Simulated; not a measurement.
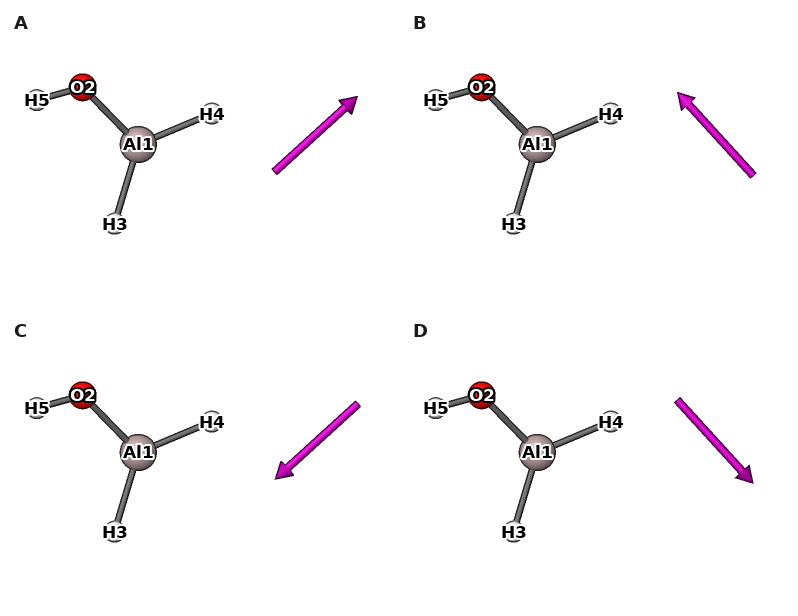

The same molecule four times, each with an arrow. The geometry was computed by an optimisation with PBE0-D4/def2-TZVP. Level of theory: RKS PBE0-D4/def2-TZVP.

> Which arrow points along the dipole moment, from the negative to the positive end?

C. The dipole moment is 1.27 D; it points from the side of H4 to the side of H3 (the outermost atoms at the two ends).

The PBE0-D4/def2-TZVP relaxation behind this (5 atoms in its input) took 7 s on 4 threads of Intel Xeon at 2.5 GHz. The host was shared, so the time is rough. The program was a development build.
